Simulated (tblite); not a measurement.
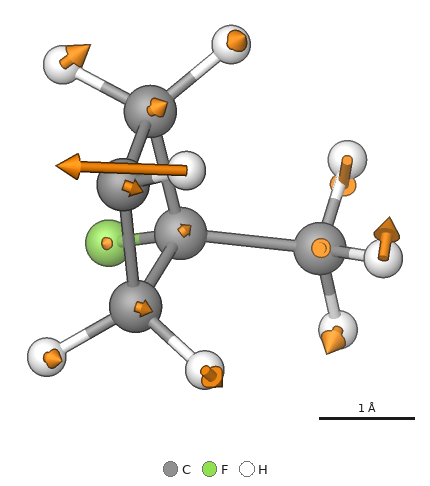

This is a relaxation of C5H8F (multiplicity 2). The starting structure is drawn; orange arrows show the displacements, magnified 2 times. The two geometries are superimposed by the best rigid fit.

Style: ball-and-stick. Shown from a free direction.

All numbers below come from GFN2-xTB geometry optimisation, gas phase in tblite. 

Question: Which element moves most?

Answer: Hydrogen: up to 0.72 Å, against 0.13 Å for carbon.

Question: Describe the change and its energy.

Answer: The largest move after the best rigid fit is that of an H atom, 0.72 Å. Largest moves by element: H 0.72 Å, C 0.13 Å, F 0.05 Å. Some distances before and after: C–C 1.497 → 1.544 Å, C–H 1.116 → 1.088 Å, C–H 1.094 → 1.069 Å, C–F 1.365 → 1.386 Å. Bond angles that change, for instance: C–C–H 117.8° → 132.7°, C–C–H 109.7° → 117.2°, C–C–C 89.3° → 94.3°. The energy falls by 36.6 kJ/mol in 81 geometry steps.

The GFN2-xTB geometry optimisation behind this (14 atoms in its input) needed 0.47 s of wall time on one thread of Intel Xeon Platinum 8259CL, with a peak memory of 0.18 GiB. The host was shared with other jobs, which can slow a run.
